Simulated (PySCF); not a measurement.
## BSi₂H₇: geometry relaxation

System: BSi₂H₇, SMILES [SiH3]B[SiH3].
Method: PBE0-D3(BJ)/def2-SVPD geometry optimisation, gas phase (PySCF 2.14.0).

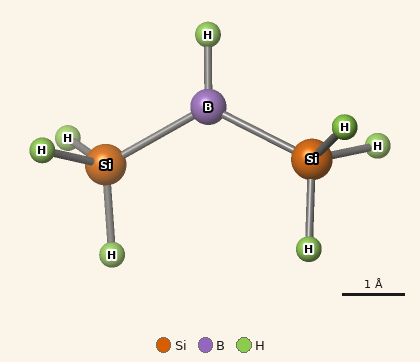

The structure as given in the input (ball-and-stick view, seen at a tilt).

Input file
```
{"job": {"xc": "PBE0", "basis": "def2-SVPD", "d3": "d3bj", "grid": 2, "kind": "geom"}, "charge": 0, "multiplicity": 1}
Si    -1.750406    -0.062990    -0.045324
B      0.044421     0.693230    -0.290273
Si     1.730950    -0.207860     0.152952
H     -2.482998     0.623256     1.034001
H     -2.612450     0.059676    -1.233704
H     -1.797916    -1.491675     0.305338
H      0.118639     1.779850    -0.735457
H      2.548581    -0.460829    -1.046992
H      1.607891    -1.517359     0.812915
H      2.593288     0.584698     1.046543
```

The first line tells a small driver script what to run in PySCF; the rest is the geometry in Å.

Machine: 1 CPU thread, shared host.

Launched with:
```bash
OMP_NUM_THREADS=1 python <driver script> task.json out
```

Output
```
step   0  E = -607.49418388  max force = 0.014504
step   1  E = -607.49896141  max force = 0.001346
step   2  E = -607.49902569  max force = 0.000798
step   3  E = -607.49903796  max force = 0.000214
optimisation converged
```

Trajectory as extended XYZ (Å, eV, eV/Å), 4 frames, from step=0 to step=3
```
10
Properties=species:S:1:pos:R:3:forces:R:3 step=0 energy=-16530.75874
Si   -1.7504   -0.0630   -0.0453   -0.5438  -0.4313   0.0149
B     0.0444    0.6932   -0.2903   -0.0063  -0.0507   0.0296
Si    1.7309   -0.2079    0.1530    0.4867  -0.4093   0.2690
H    -2.4830    0.6233    1.0340   -0.0934   0.3861   0.4030
H    -2.6124    0.0597   -1.2337   -0.1638   0.1819  -0.4887
H    -1.7979   -1.4917    0.3053    0.1475  -0.4683   0.1410
H     0.1186    1.7798   -0.7355    0.0482   0.7458  -0.3024
H     2.5486   -0.4608   -1.0470    0.1489   0.0279  -0.5411
H     1.6079   -1.5174    0.8129   -0.2069  -0.4276   0.1995
H     2.5933    0.5847    1.0465    0.1829   0.4455   0.2753
10
Properties=species:S:1:pos:R:3:forces:R:3 step=1 energy=-16530.88875
Si   -1.7977   -0.1084   -0.0600    0.0424   0.0672  -0.0137
B     0.0455    0.6728   -0.2803   -0.0050  -0.0298   0.0016
Si    1.7786   -0.2361    0.1963   -0.0278   0.0692  -0.0232
H    -2.4545    0.6641    1.0511    0.0044  -0.0481  -0.0346
H    -2.6164    0.0882   -1.3008   -0.0056  -0.0234   0.0451
H    -1.8009   -1.5583    0.3053   -0.0410   0.0127  -0.0060
H     0.1210    1.7915   -0.7326   -0.0012   0.0094  -0.0001
H     2.5384   -0.4374   -1.0853   -0.0095  -0.0159   0.0542
H     1.6064   -1.5634    0.8628    0.0424   0.0084  -0.0026
H     2.6023    0.6526    1.0810    0.0008  -0.0498  -0.0207
10
Properties=species:S:1:pos:R:3:forces:R:3 step=2 energy=-16530.89049
Si   -1.8030   -0.1063   -0.0628    0.0410   0.0098  -0.0096
B     0.0449    0.6647   -0.2779   -0.0002  -0.0068  -0.0022
Si    1.7843   -0.2331    0.1970   -0.0379   0.0206   0.0021
H    -2.4595    0.6604    1.0485   -0.0023  -0.0054   0.0041
H    -2.6248    0.0953   -1.2981   -0.0076  -0.0027   0.0037
H    -1.8256   -1.5564    0.2978   -0.0169  -0.0046  -0.0018
H     0.1200    1.7840   -0.7296   -0.0005   0.0066  -0.0007
H     2.5436   -0.4388   -1.0808    0.0018  -0.0079   0.0004
H     1.6315   -1.5595    0.8682    0.0160  -0.0043   0.0047
H     2.6113    0.6553    1.0751    0.0067  -0.0054  -0.0006
10
Properties=species:S:1:pos:R:3:forces:R:3 step=3 energy=-16530.89083
Si   -1.8022   -0.1065   -0.0647    0.0074  -0.0076  -0.0097
B     0.0448    0.6641   -0.2785    0.0009   0.0010  -0.0013
Si    1.7838   -0.2316    0.1984   -0.0083   0.0020   0.0110
H    -2.4573    0.6550    1.0507    0.0014   0.0038   0.0089
H    -2.6284    0.1007   -1.2961   -0.0043   0.0037  -0.0027
H    -1.8334   -1.5582    0.2898   -0.0002  -0.0016  -0.0021
H     0.1197    1.7840   -0.7296   -0.0006  -0.0031   0.0018
H     2.5419   -0.4439   -1.0788   -0.0004  -0.0029  -0.0087
H     1.6391   -1.5562    0.8755   -0.0002   0.0001   0.0026
H     2.6148    0.6582    1.0709    0.0044   0.0046   0.0003
```

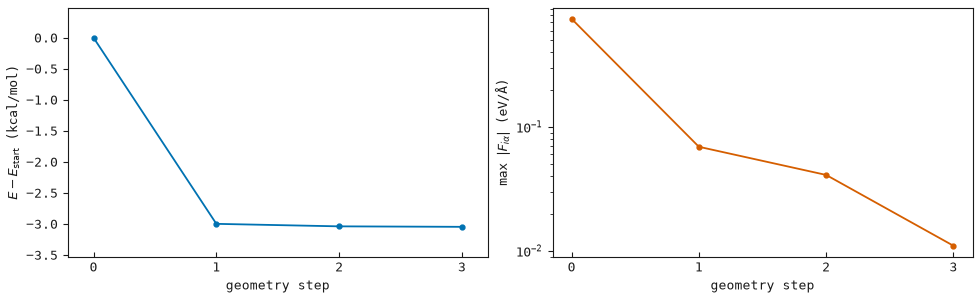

Progress of the relaxation, step by step (steps are counted from 0).

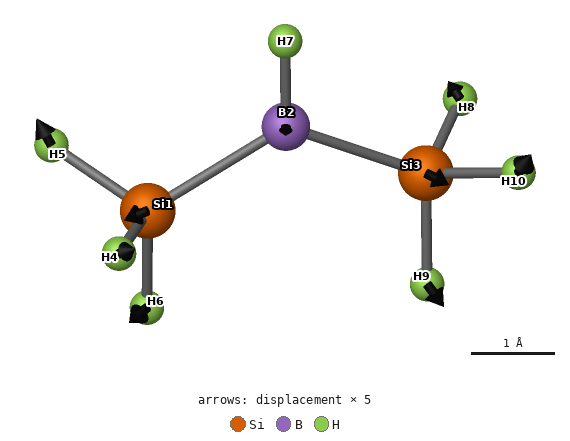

The starting structure with the displacements as black arrows, magnified 5 times (ball-and-stick view, seen at a tilt). The two geometries are laid on each other by the best rigid fit. The largest move after the best rigid fit is that of H5, 0.077 Å. Largest moves by element: H 0.077 Å, Si 0.067 Å, B 0.027 Å. Distances before and after: B2–Si3 1.963 → 2.013 Å, B2–H7 1.177 → 1.210 Å, Si1–H4 1.474 → 1.501 Å, Si1–H6 1.472 → 1.495 Å. Among the angles that change: B2–Si1–H4 111.5° → 106.6°, B2–Si3–H8 111.8° → 107.3°, H5–Si1–H6 104.7° → 108.5°. Over 3 geometry steps the energy falls by 3.05 kcal/mol. Largest force component: 0.75 eV/Å at the start, 0.011 eV/Å at the end. (Atoms are counted from 1 in the order of the input.)

Results in brief

```tsv
quantity	value
outcome	converged
total energy	−607.499038 hartree
dipole moment	0.29 D
point group	C1
wall time	35 s
peak memory	0.55 GiB
```

Hardware used: one thread of Arm Neoverse N1. The machine was shared with other jobs.
